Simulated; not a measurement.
**H$_{6}$OSi$_{2}$: density, localisation and related maps**

Input

```
crystal:
  periodic: [false, false, false]
  atoms:
    - {symbol: Si, position_ang: [-0.682381, -1.008079, -0.990834]}
    - {symbol: H, position_ang: [0.373538, -2.040822, -1.157623]}
    - {symbol: O, position_ang: [-0.044274, 0.349149, -0.343324]}
    - {symbol: Si, position_ang: [0.675662, 1.061396, 0.938444]}
    - {symbol: H, position_ang: [-1.256933, -0.665238, -2.313954]}
    - {symbol: H, position_ang: [-1.750225, -1.547014, -0.107849]}
    - {symbol: H, position_ang: [-0.242111, 1.058791, 2.107679]}
    - {symbol: H, position_ang: [1.006024, 2.458441, 0.567785]}
    - {symbol: H, position_ang: [1.920600, 0.333477, 1.299774]}
basis:
  gaussian: {orbitals: def2-TZVPP}
hamiltonian: {xc: pbe0, dispersion: d4}
output: {orbitals: {seedname: orbitals}}
```

Command:

```sh
dft run in.yaml --threads 2 --pin off --events-out ev --progress --plain --max-ram 4352MiB
```

The product side of a reaction path; geometry: PBE0-D4/def2-TZVP.

All numbers below come from RKS PBE0-D4/def2-TZVPP.

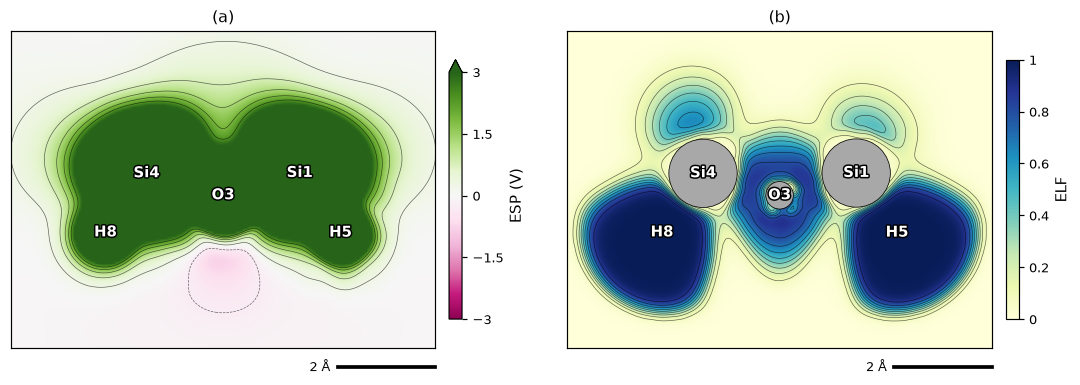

Figure 1. (a) electrostatic potential; (b) ELF on the plane of atoms O3, Si1 and H5. Grey discs cover the atomic cores in the ELF map.

Interpret the plot.

Atoms in the plane: Si, O and H. Si–O (1.63 Å): the ELF peaks at about 0.85 between the atoms, as expected for a polar covalent bond. Si–H (1.48 Å): the ELF climbs to about 1 towards the hydrogen, as it does in any bond to H. The ELF also peaks beside O3, away from the bonds: lone-pair regions. In this plane, outside the dense part of the molecule, the potential is most negative (−0.8 V) near O3.

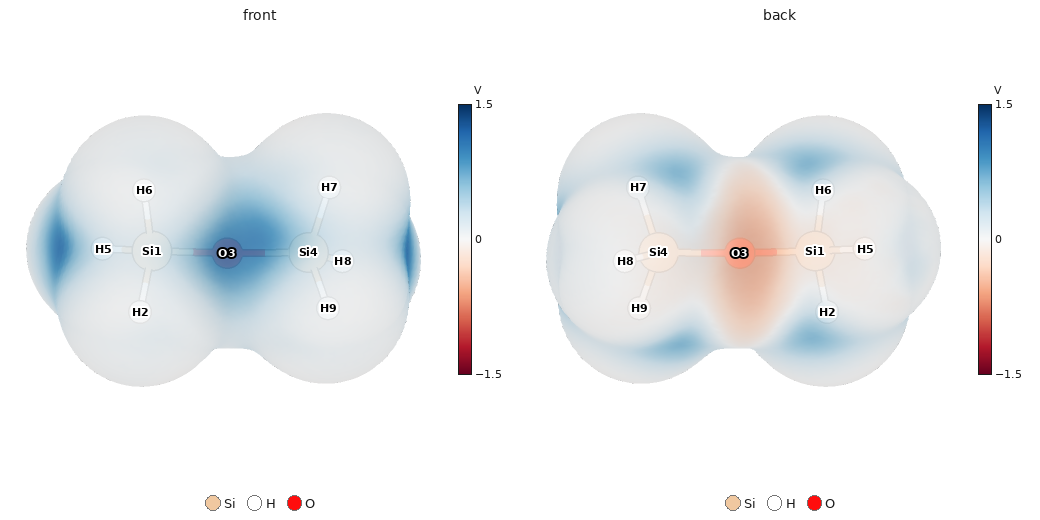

Figure 2. The molecular electrostatic potential painted on the density surface at 0.001 e/bohr³, seen from the front and from behind; the colour scale runs from red (negative) to blue (positive).

Where is the surface potential most negative and most positive?

The most negative region (about −0.5 V) lies over O3, the most positive (about +1.1 V) over Si1 and Si4.

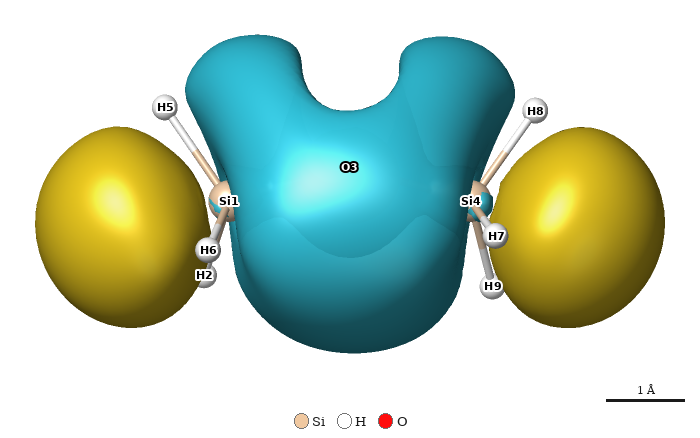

Figure 3. The LUMO at ±0.08 Å⁻³ᐟ² (yellow and cyan are the two phases), seen from one side.

Where does this orbital lie, and at what energy?

It lies mainly on Si1 (about 35 %), Si4 (about 35 %) and O3 (about 10 %). Its energy is −0.22 eV.

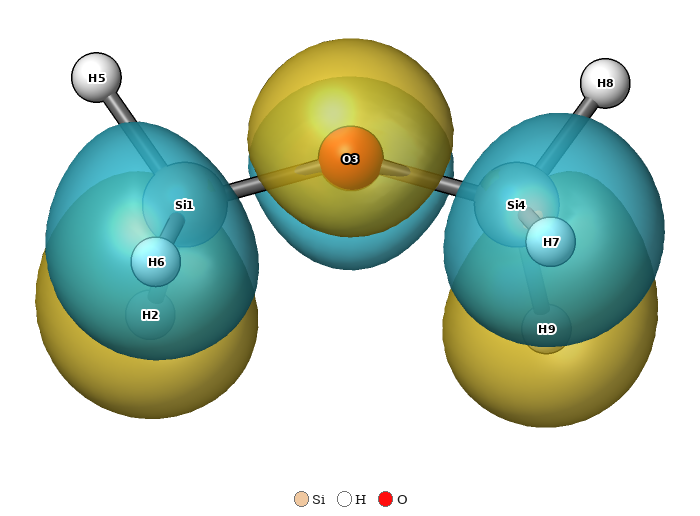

Figure 4. The HOMO at ±0.08 Å⁻³ᐟ² (yellow and cyan are the two phases), seen from one side.

What is the character of this orbital?

It lies mainly on O3 (about 30 %), Si1 (about 15 %), Si4 (about 15 %), H2 (about 10 %), H7 (about 10 %), H6 (about 10 %) and H9 (about 10 %). Its energy is −8.74 eV.

Timing: the PBE0-D4/def2-TZVPP run behind this (9 atoms in its input) took 1.5 s on 2 threads of Intel Xeon 6975P-C. The host was shared, so the time is rough. The program was a development build.
